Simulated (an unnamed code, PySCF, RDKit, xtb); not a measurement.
# C2H5F3Ge: which of the isomers drawn lies lowest?

Which of a sample of isomers of C2H5F3Ge is the most stable in the gas at 298.15 K, and what are its properties? The sample is small against all isomers, and the most stable one of this formula need not be in it.

The funnel: GFN2-xTB relaxations, single points with a density functional, relaxations at PBE0-D3(BJ)/def2-SVP, harmonic vibrations (at GFN2-xTB), and a last energy at a higher level. All values are calculated.

5 further runs of the same task are left out: 5 set aside as unsound or not needed.

## 1. Candidates

Isomers were drawn by moving bonds and hydrogen atoms under normal valences; this is a sample, not all of them. O–O, O–halogen and N–halogen bonds and N–N–N chains are not drawn. That gives 13 candidates.

| label | SMILES | spin |
| --- | --- | --- |
| c044 | C[C](F)(F)[GeH2][F] | singlet |
| c066 | FC(F)(F)[CH2][GeH3] | singlet |
| c095 | F[CH2][GeH]([F])[CH2]F | singlet |
| c111 | FC(F)[C@H](F)[GeH3] | singlet |
| c196 | FC[C@H](F)[GeH2][F] | singlet |
| c198 | [CH3][Ge@H]([F])[CH](F)F | singlet |
| c307 | C[CH2][Ge]([F])([F])[F] | singlet |
| c414 | FC[CH2][GeH]([F])[F] | singlet |
| c479 | [CH3][GeH2][C](F)(F)F | singlet |
| c506 | F[CH2][GeH2][CH](F)F | singlet |
| c513 | FC[C](F)(F)[GeH3] | singlet |
| c925 | C[C@H](F)[GeH]([F])[F] | singlet |
| c959 | [CH3][Ge]([F])([F])[CH2]F | singlet |

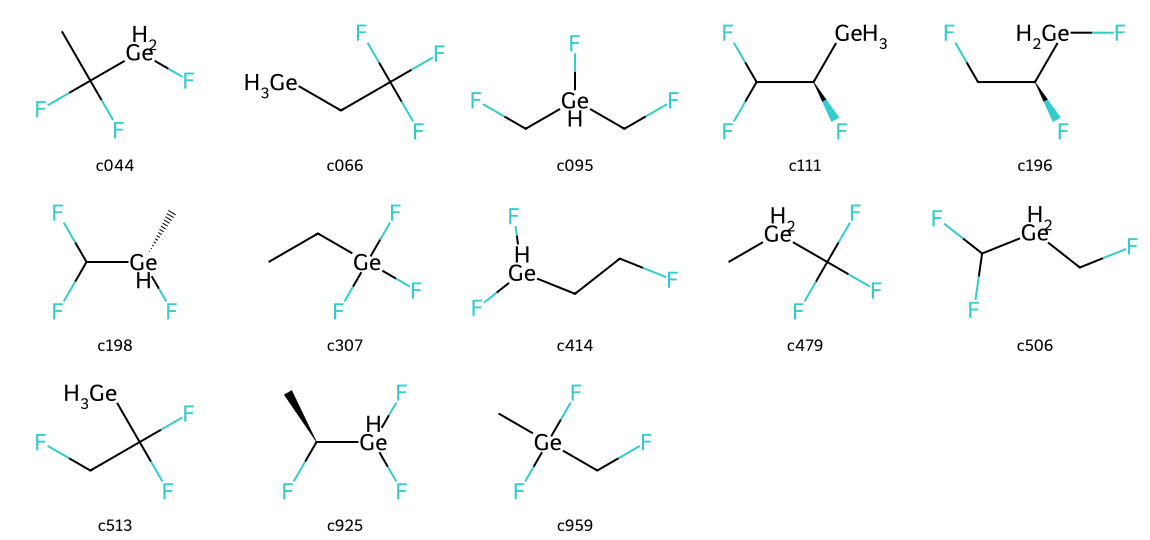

Structural formulas of the candidates.

Candidates are built by distance geometry, with a force field where one applies, in up to four conformers (letters a to d). 2 starts with atoms placed at random are added, to find patterns that the rules miss.

## 2. Cheap relaxation of all starts

All 21 starts are relaxed the same way. One of them, c066a (drawn by moving bonds, embedded by distance geometry and UFF), in full:

Input file start.xyz:

```xyz
11
c066a
C     -1.337385    -1.223025    -0.303621
C     -1.352705     0.183501     0.372986
F     -2.119879    -2.058268     0.437237
F     -0.062160    -1.726255    -0.325833
F     -1.817367    -1.073473    -1.569170
Ge    -0.254767     1.462216    -0.587931
H     -0.976672     0.139819     1.417539
H     -2.383941     0.594072     0.398043
H     -0.762681     1.598967    -2.036405
H     -0.224152     2.793326     0.133357
H      1.256936     0.884062    -0.635211
```

The run is started by

```bash
xtb start.xyz --gfn 2 --opt
```

The log of the run, cut to the lines that bear on the results:

```text
* xtb version 6.7.1
[...]
          :  # basis functions                  35          :
[...]
          :  # electrons                        38          :
[...]
          :  Hamiltonian                  GFN2-xTB          :
[...]
          :  net charge                          0          :
          :  unpaired electrons                  0          :
[...]
   *** convergence criteria satisfied after 11 iterations ***
[...]
   *** GEOMETRY OPTIMIZATION CONVERGED AFTER 8 ITERATIONS ***
[...]
   *** convergence criteria satisfied after 3 iterations ***
[...]
         ::                     SUMMARY                     ::
         :::::::::::::::::::::::::::::::::::::::::::::::::::::
         :: total energy             -22.965137796241 Eh    ::
         :: gradient norm              0.000849085477 Eh/a0 ::
         :: HOMO-LUMO gap              8.478870695195 eV    ::
         ::.................................................::
         :: SCC energy               -23.074664165150 Eh    ::
         :: -> isotropic ES            0.039611876955 Eh    ::
         :: -> anisotropic ES          0.000590553634 Eh    ::
         :: -> anisotropic XC         -0.014253011369 Eh    ::
         :: -> dispersion             -0.005989431017 Eh    ::
         :: repulsion energy           0.109526368909 Eh    ::
         :: add. restraining           0.000000000000 Eh    ::
         :: total charge               0.000000000000 e     ::
         :::::::::::::::::::::::::::::::::::::::::::::::::::::
[...]
        19        2.0000           -0.4581504             -12.4669 (HOMO)
        20                         -0.1465576              -3.9880 (LUMO)
[...]
          | TOTAL ENERGY              -22.965137796241 Eh   |
          | GRADIENT NORM               0.000849085477 Eh/α |
          | HOMO-LUMO GAP               8.478870695195 eV   |
           -------------------------------------------------
[...]
```

## 3. Distinct minima at GFN2-xTB

21 of the 21 relaxations converged; 2 ended on a minimum already found. 19 distinct structures remain:

| label | start | SMILES after | spin | energy (kcal/mol) | note |
| --- | --- | --- | --- | --- | --- |
| c307b | drawn | C[CH2][Ge]([F])([F])[F] | singlet | 0.0 |  |
| c414b | drawn | FC[CH2][GeH]([F])[F] | singlet | 24.3 |  |
| c414a | drawn | FC[CH2][GeH]([F])[F] | singlet | 26.8 |  |
| c925a | drawn | C[C@H](F)[GeH]([F])[F] | singlet | 26.9 |  |
| c959a | drawn | [CH3][Ge]([F])([F])[CH2]F | singlet | 29.5 |  |
| c150 | random | [FH].[F][CH2][CH2][Ge][F] ‡ | singlet | 35.9 | fell apart |
| c044a | drawn | C[C](F)(F)[GeH2][F] | singlet | 54.3 |  |
| c198a | drawn | [CH3][Ge@H]([F])[CH](F)F | singlet | 57.7 |  |
| c196c | drawn | FC[C@H](F)[GeH2][F] | singlet | 57.9 |  |
| c196a | drawn | FC[C@H](F)[GeH2][F] | singlet | 60.7 |  |
| c095a | drawn | F[CH2][GeH]([F])[CH2]F | singlet | 65.6 |  |
| c066a | drawn | FC(F)(F)[CH2][GeH3] | singlet | 74.0 |  |
| c479a | drawn | [CH3][GeH2][C](F)(F)F | singlet | 80.8 |  |
| c513b | drawn | FC[C](F)(F)[GeH3] | singlet | 83.0 |  |
| c111b | drawn | FC(F)[C@H](F)[GeH3] | singlet | 84.9 |  |
| c111a | drawn | FC(F)[C@H](F)[GeH3] | singlet | 85.4 |  |
| c513a | drawn | FC[C](F)(F)[GeH3] | singlet | 90.1 |  |
| c506a | drawn | F[CH2][GeH2][CH](F)F | singlet | 93.1 |  |
| c856 | random | F.[CH3][Ge@@H]([F])[C]F | singlet | 151.8 | fell apart |

‡ marks the bonded skeleton alone, with all bonds drawn single: no Lewis structure was assigned that passes a check against the bond lengths.

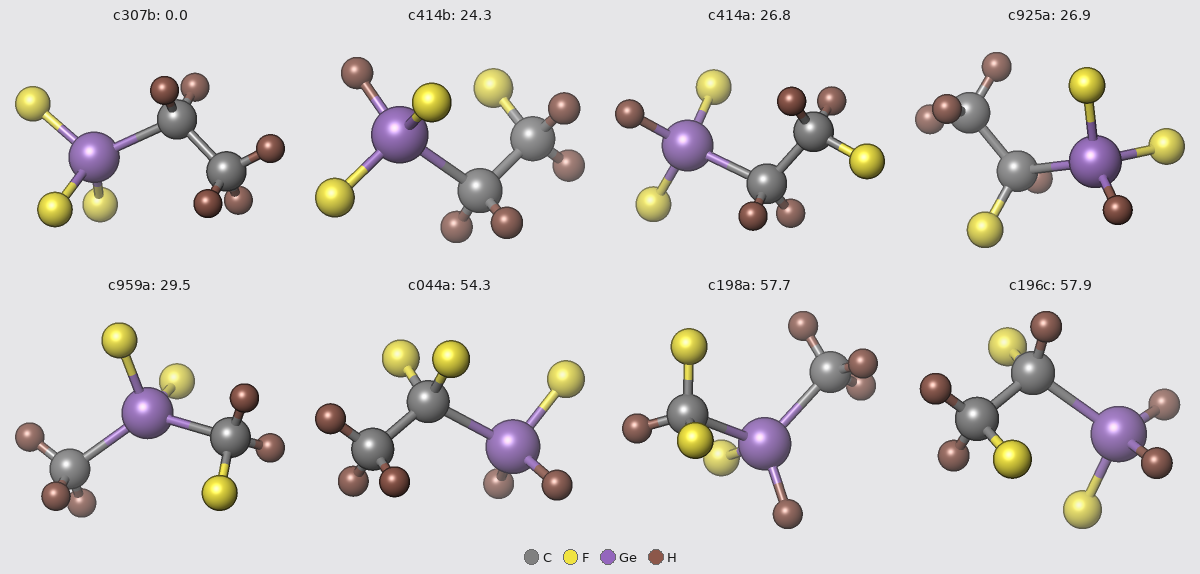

The 8 lowest minima that did not fall apart, with their GFN2-xTB energies in kcal/mol.

## 4. Single points on the low minima

A choice of the minima (the low ones first, few conformers of a pattern, up to a cap) and the lowest that fell apart get a single point at r2SCAN-D4/def2-SVP on the tight-binding geometry, and one at HF/STO-3G for comparison. The lowest singlets are also tried as triplets at the same geometry (label ending in t). The first, c307b:

Input file input.yaml:

```yaml
crystal:
  periodic: [false, false, false]
  atoms:
    - symbol: C
      position_ang: [-1.786207, -0.853832, 0.458067]
    - symbol: C
      position_ang: [-1.367613, 0.595904, 0.274593]
    - symbol: F
      position_ang: [-0.325121, 0.219327, -2.685057]
    - symbol: F
      position_ang: [0.650055, 2.395785, -1.424848]
    - symbol: F
      position_ang: [1.544486, -0.063680, -0.782177]
    - symbol: Ge
      position_ang: [0.074146, 0.794048, -1.100099]
    - symbol: H
      position_ang: [-0.946323, -1.461670, 0.788407]
    - symbol: H
      position_ang: [-2.572669, -0.910818, 1.208109]
    - symbol: H
      position_ang: [-2.163727, -1.269705, -0.473848]
    - symbol: H
      position_ang: [-0.976186, 1.017610, 1.199922]
    - symbol: H
      position_ang: [-2.201751, 1.211108, -0.061133]
basis:
  gaussian:
    orbitals: def2-SVP
hamiltonian:
  xc: r2scan
  dispersion: d4
scf:
  lower_state_search: "off"
```

The run is started by

```bash
dft run input.yaml --threads 2 --pin off --max-ram 4350MiB --events-out events.jsonl --progress --plain --runs-dir runs
```

The log of the run, cut to the lines that bear on the results:

```text
Warning: RAYON_NUM_THREADS=2 ignored (pool sized by the plan → 2); use --threads N
Functional definition: r2SCAN
  name "r2SCAN"
[...]
1401 factors; their error is unknown
[...]
mean field -66807.81282283 eV, -2455.1418372771 hartree, gradient 9.3e-6 eV, S^2 0.000000; 0 other end points of the search recorded, 0 dependent functions left out
reference -66807.81283251 eV, -2455.1418376327 hartree; 38, 38 occupied and 89, 89 virtual orbitals, 1401 factors
Total energy: -66807.86607071 eV, -2455.1437941004 hartree
Checks for a lower state left out: stability, starts, cluster_reference, orbital_swaps, neighbouring_geometries, increment
```

It took 6.9 s on 2 threads of AMD EPYC (Zen 3), shared host.

Relative energies in kcal/mol, each column from its lowest structure that stays in one piece:

| label | SMILES | spin | GFN2-xTB | HF/STO-3G | r2SCAN-D4/def2-SVP |
| --- | --- | --- | --- | --- | --- |
| c307b | C[CH2][Ge]([F])([F])[F] | singlet | 0.0 | 0.0 | 0.0 |
| c959a | [CH3][Ge]([F])([F])[CH2]F | singlet | 29.5 | 14.3 | 33.1 |
| c414b | FC[CH2][GeH]([F])[F] | singlet | 24.3 | 17.6 | 34.0 |
| c414a | FC[CH2][GeH]([F])[F] | singlet | 26.8 | 17.4 | 35.2 |
| c925a | C[C@H](F)[GeH]([F])[F] | singlet | 26.9 | 22.3 | 37.9 |
| c150 | [FH].[F][CH2][CH2][Ge][F] ‡ | singlet | 35.9 | 91.9 | 72.1 |
| c307bt | C[CH2][Ge]([F])([F])[F] | triplet | – | – | 158.6 |
| c959at | [CH3][Ge]([F])([F])[CH2]F | triplet | – | – | 177.0 |
| c414bt | FC[CH2][GeH]([F])[F] | triplet | – | – | 199.7 |

‡ marks the bonded skeleton alone, with all bonds drawn single: no Lewis structure was assigned that passes a check against the bond lengths.

## 5. Relaxing the best candidates

3 candidates are relaxed at PBE0-D3(BJ)/def2-SVP (chosen among the lowest in one piece). The first, c307b:

Input file input.yaml:

```yaml
crystal:
  periodic: [false, false, false]
  atoms:
    - {symbol: C, position_ang: [-1.786207, -0.853832, 0.458067]}
    - {symbol: C, position_ang: [-1.367613, 0.595904, 0.274593]}
    - {symbol: F, position_ang: [-0.325121, 0.219327, -2.685057]}
    - {symbol: F, position_ang: [0.650055, 2.395785, -1.424848]}
    - {symbol: F, position_ang: [1.544486, -0.063680, -0.782177]}
    - {symbol: Ge, position_ang: [0.074146, 0.794048, -1.100099]}
    - {symbol: H, position_ang: [-0.946323, -1.461670, 0.788407]}
    - {symbol: H, position_ang: [-2.572669, -0.910818, 1.208109]}
    - {symbol: H, position_ang: [-2.163727, -1.269705, -0.473848]}
    - {symbol: H, position_ang: [-0.976186, 1.017610, 1.199922]}
    - {symbol: H, position_ang: [-2.201751, 1.211108, -0.061133]}
basis:
  gaussian: {orbitals: def2-SVP}
hamiltonian: {xc: pbe0, dispersion: d3bj}
scf: {lower_state_search: off}
relax: {f_tol: 0.006}
```

The run is started by

```bash
dft run input.yaml --threads 2 --pin off --max-ram 4350MiB --events-out events.jsonl --progress --plain --runs-dir runs
```

The log of the run, cut to the lines that bear on the results:

```text
Warning: RAYON_NUM_THREADS=2 ignored (pool sized by the plan → 2); use --threads N
[...]
Functional definition: PBE0
  name "PBE0"
[...]
1352 factors; integrals over basis functions are off by at most 2.9e-4 eV
[...]
mean field -66795.23231415 eV, -2454.6795121104 hartree, gradient 1.6e-6 eV, S^2 0.000000; 0 other end points of the search recorded, 0 dependent functions left out
[...]
Atom 7 at    -2.547314    -0.908886     1.189531 Å, force     0.001060     0.001407    -0.000515 eV/Å
Atom 8 at    -2.147098    -1.275747    -0.502197 Å, force     0.001113     0.000742     0.000173 eV/Å
Atom 9 at    -0.928432     1.052147     1.159434 Å, force    -0.002024     0.000244     0.000731 eV/Å
Atom 10 at    -2.156819     1.246262    -0.100911 Å, force    -0.001216    -0.000327     0.002621 eV/Å
Dipole moment:    -0.584982    -0.103867     0.554832 e Å
Checks for a lower state left out: stability, starts, cluster_reference, orbital_swaps, neighbouring_geometries, increment
```

Run time: 54 s. Hardware: 2 threads of AMD EPYC (Zen 3), shared host.

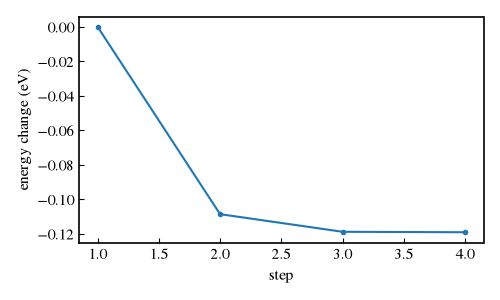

Energy along the run, all evaluated steps.

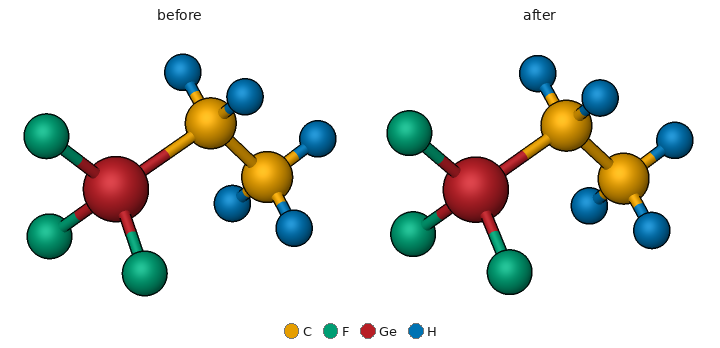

Before and after, at one scale.

After the run. Bond lengths: C1–C2 1.525 Å, C2–Ge6 1.920 Å, F3–Ge6 1.721 Å, F4–Ge6 1.719 Å, F5–Ge6 1.721 Å, C1–H7 1.100 Å, C1–H8 1.100 Å, C1–H9 1.100 Å, C2–H10 1.101 Å, C2–H11 1.102 Å. Some angles: C1–C2–Ge6 112.3°, C2–Ge6–F3 112.8°, C2–Ge6–F4 114.3°, C2–Ge6–F5 112.9°, F3–Ge6–F4 105.6°, F3–Ge6–F5 105.0°, F4–Ge6–F5 105.5°, C1–C2–H10 112.1°, C1–C2–H11 112.1°, Ge6–C2–H10 106.5°.

## 6. After refinement

| label | spin | r2SCAN-D4/def2-SVP (kcal/mol) | PBE0-D3(BJ)/def2-SVP, relaxed (kcal/mol) | time |
| --- | --- | --- | --- | --- |
| c307b | singlet | 0.0 | 0.0 | 54 s |
| c959a | singlet | 33.1 | 31.1 | 3.6 min |
| c414b | singlet | 34.0 | 32.4 | 2.3 min |

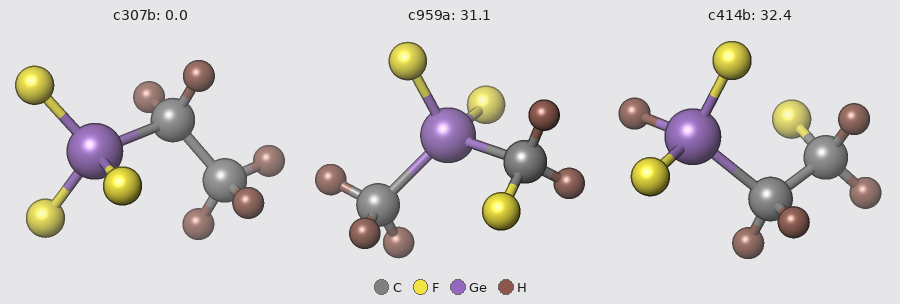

The relaxed structures, with energies at PBE0-D3(BJ)/def2-SVP in kcal/mol.

## 7. Are they minima? Harmonic frequencies

The lowest few in one piece go on as finalists. In this search the thermal terms come from GFN2-xTB at its own nearest minimum. The first, c307b:

Input file start.xyz:

```xyz
11
c307b
C     -1.754916    -0.841751     0.429431
C     -1.323524     0.607587     0.232313
F     -0.416531     0.187207    -2.632990
F      0.580754     2.397604    -1.357840
F      1.480552    -0.101831    -0.689573
Ge     0.058585     0.781483    -1.089229
H     -0.916169    -1.469999     0.763967
H     -2.547314    -0.908886     1.189531
H     -2.147098    -1.275747    -0.502197
H     -0.928432     1.052147     1.159434
H     -2.156819     1.246262    -0.100911
```

The run is started by

```bash
xtb start.xyz --gfn 2 --ohess tight
```

The log of the run, cut to the lines that bear on the results:

```text
[...]
         ::                     SUMMARY                     ::
         :::::::::::::::::::::::::::::::::::::::::::::::::::::
         :: total energy             -23.083032935935 Eh    ::
         :: gradient norm              0.000322776183 Eh/a0 ::
         :: HOMO-LUMO gap              6.595182043221 eV    ::
         ::.................................................::
         :: SCC energy               -23.198070007489 Eh    ::
         :: -> isotropic ES            0.022298174963 Eh    ::
         :: -> anisotropic ES         -0.001639450481 Eh    ::
         :: -> anisotropic XC          0.001120916140 Eh    ::
         :: -> dispersion             -0.005733978311 Eh    ::
         :: repulsion energy           0.115037071554 Eh    ::
         :: add. restraining           0.000000000000 Eh    ::
         :: total charge               0.000000000000 e     ::
         :::::::::::::::::::::::::::::::::::::::::::::::::::::
[...]
          | TOTAL ENERGY              -23.083032935935 Eh   |
          | TOTAL ENTHALPY            -23.004102310455 Eh   |
          | TOTAL FREE ENERGY         -23.049144932394 Eh   |
          | GRADIENT NORM               0.000322764794 Eh/α |
[...]
```

## 8. Zero-point energy and free-energy terms

As xtb prints them, at 298.15 K, with its own treatment of low modes:

| label | SMILES | spin | lowest mode (cm⁻¹) | zero-point (kcal/mol) | G − E (kcal/mol) |
| --- | --- | --- | --- | --- | --- |
| c307b | C[CH2][Ge]([F])([F])[F] | singlet | 25 | 43.1 | 21.3 |
| c959a | [CH3][Ge]([F])([F])[CH2]F | singlet | 27 | 41.7 | 19.4 |
| c414b | FC[CH2][GeH]([F])[F] | singlet | 32 | 41.6 | 20.3 |

## 9. Last filter: a higher level

Single points at CCSD(T)/def2-SVP + MP2/def2-TZVPP - MP2/def2-SVP on the refined geometries decide the order.

c307b, CCSD(T)/def2-SVP:

Input file input.yaml:

```yaml
crystal:
  periodic: [false, false, false]
  atoms:
    - symbol: C
      position_ang: [-1.754916, -0.841751, 0.429431]
    - symbol: C
      position_ang: [-1.323524, 0.607587, 0.232313]
    - symbol: F
      position_ang: [-0.416531, 0.187207, -2.632990]
    - symbol: F
      position_ang: [0.580754, 2.397604, -1.357840]
    - symbol: F
      position_ang: [1.480552, -0.101831, -0.689573]
    - symbol: Ge
      position_ang: [0.058585, 0.781483, -1.089229]
    - symbol: H
      position_ang: [-0.916169, -1.469999, 0.763967]
    - symbol: H
      position_ang: [-2.547314, -0.908886, 1.189531]
    - symbol: H
      position_ang: [-2.147098, -1.275747, -0.502197]
    - symbol: H
      position_ang: [-0.928432, 1.052147, 1.159434]
    - symbol: H
      position_ang: [-2.156819, 1.246262, -0.100911]
basis:
  gaussian:
    orbitals: def2-SVP
magnetization:
  spin_polarized: false
correlation:
  method: ccsd_t
  frozen_orbitals: {H: 0, Ge: 9, C: 1, F: 1}
```

The run is started by

```bash
dft run input.yaml --threads 2 --pin off --max-ram 4350MiB --events-out events.jsonl --progress --plain --runs-dir runs
```

The log of the run, cut to the lines that bear on the results:

```text
Warning: RAYON_NUM_THREADS=2 ignored (pool sized by the plan → 2); use --threads N
Functional definition: HF
  name "HF"
[...]
1245 factors; integrals over basis functions are off by at most 1.5e-3 eV
[...]
mean field -66719.50009405 eV, -2451.8964043548 hartree, gradient 8.0e-6 eV, S^2 0.000000; 0 other end points of the search recorded, 0 dependent functions left out
14 core orbitals not correlated: weight in the atoms' cores, before any rotation towards them, 1.000 or more for the frozen orbitals, at most 0.000 for the correlated occupied ones
reference -66719.50009405 eV, -2451.8964043548 hartree; 24, 24 occupied and 89, 89 virtual orbitals, 1245 factors
second order -29.11788900 eV of doubles, -0.00000000 eV of singles
cycle   1  -28.97685528 eV  change    1.4e-1 eV  update   1.2e-1
[...]
cycle   8  -29.78951898 eV  change    5.4e-5 eV  update   2.9e-5
perturbative correction -0.65039340 eV, -0.0239015166 hartree
Total energy: -66749.94000643 eV, -2453.0150505020 hartree
```

Wall time 96 s (2 threads of AMD EPYC (Zen 3), shared host); peak memory 0.87 GiB.

## 10. c307b at MP2/def2-TZVPP

input.yaml: that of step 9 with these lines changed.

```diff
@@ -1 +1,4 @@
+basis:
+  gaussian:
+    orbitals: def2-TZVPP
 crystal:
@@ -25,9 +28,4 @@
       position_ang: [-2.156819, 1.246262, -0.100911]
-basis:
-  gaussian:
-    orbitals: def2-SVP
-magnetization:
-  spin_polarized: false
 correlation:
-  method: ccsd_t
+  method: mp2
   frozen_orbitals: {H: 0, Ge: 9, C: 1, F: 1}
```

The run is started by

```bash
dft run input.yaml --threads 2 --pin off --max-ram 4350MiB --events-out events.jsonl --progress --plain --runs-dir runs
```

The log of the run, cut to the lines that bear on the results:

```text
Warning: RAYON_NUM_THREADS=2 ignored (pool sized by the plan → 2); use --threads N
[... 2 set-up lines as earlier in the session ...]
[...]
1699 factors; integrals over basis functions are off by at most 1.0e-3 eV
[...]
mean field -66739.73204833 eV, -2452.6399149608 hartree, gradient 2.4e-6 eV, S^2 0.000000; 0 other end points of the search recorded, 0 dependent functions left out
14 core orbitals not correlated: weight in the atoms' cores, before any rotation towards them, 1.000 or more for the frozen orbitals, at most 0.000 for the correlated occupied ones
reference -66739.73204833 eV, -2452.6399149608 hartree; 24, 24 occupied and 235, 235 virtual orbitals, 1699 factors
second order -36.69119579 eV of doubles, -0.00000000 eV of singles
Total energy: -66776.42324411 eV, -2453.9882915357 hartree
```

Run time: 40 s. Hardware: 2 threads of AMD EPYC (Zen 3), shared host; peak memory 0.76 GiB.

(Part 1 of 2 ends here.)
